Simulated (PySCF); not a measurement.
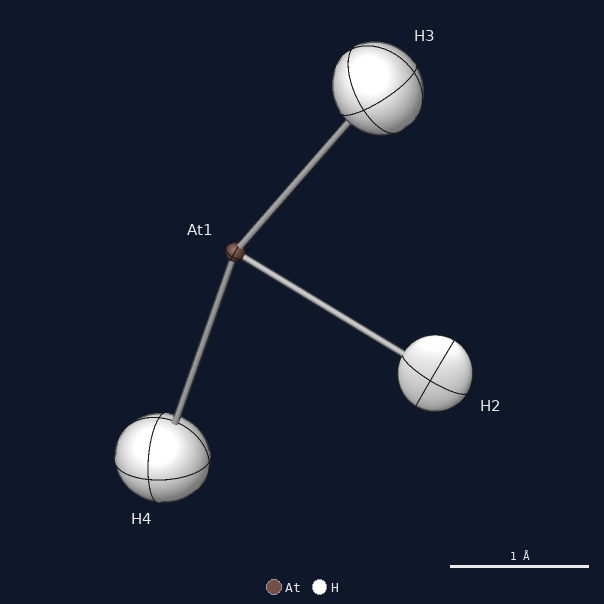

Displacement ellipsoids at the 50 % level, enlarged 2 times, from the internal vibrations of the free molecule (harmonic, no overall translation or rotation; no half-axis is drawn under 0.075 Å). Vibrations computed with RKS-based PBE0, At def2-TZVP with ECP60, H def2-TZVP; scalar-relativistic core potentials; density fitting (PySCF 2.14.0). Temperature: 200 K.

List U_eq and the three principal root-mean-square amplitudes for each kind of atom.

```csv
atom,U_eq (Å²),rms amplitudes (Å)
At1,< 0.00001,"0.001, 0.001, 0.001"
H2,0.0072,"0.036, 0.089, 0.110"
"H3, H4",0.0120,"0.104, 0.108, 0.115"
```

Cost: the PySCF run behind this (4 atoms in its input) needed 11 s of wall time on 4 threads (processor not recorded).
